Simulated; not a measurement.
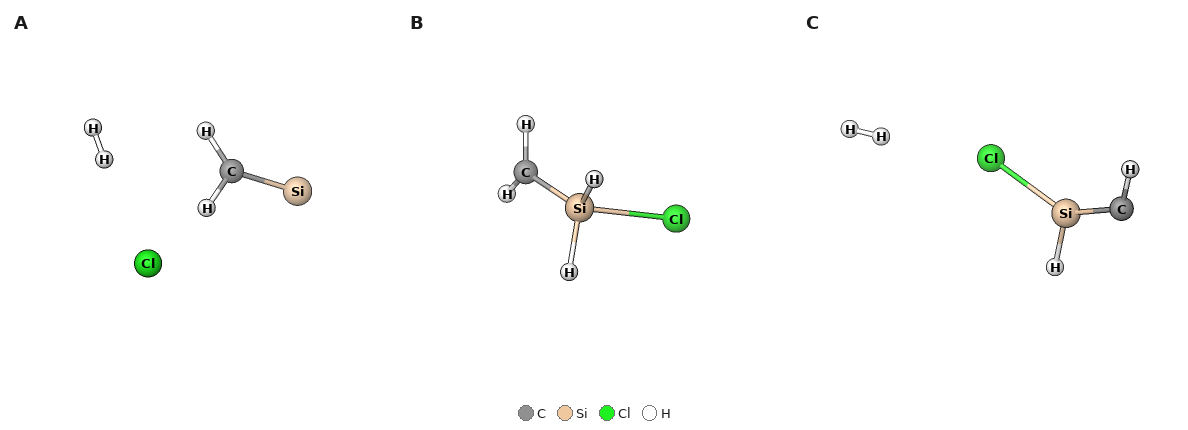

3 stationary structures of one formula. Charge −1, singlet. Geometries: PBE-D4/def2-SVPD. Electronic energies: PBE-D4/def2-SVPD, without zero-point energy. No frequency run is at hand to confirm each as a minimum. Each is one conformer, not always the lowest.

Rank them by energy, lowest first.

B is lowest (Cs); A lies 227.0 kJ/mol above it, C lies 256.7 kJ/mol above it (C1).

Run times: 3 timed runs behind this (inputs of 7 atoms) needed 11 to 98 s of wall time each, on 2 threads of Arm Neoverse V1. The hosts were shared with other jobs. The program was a development build.
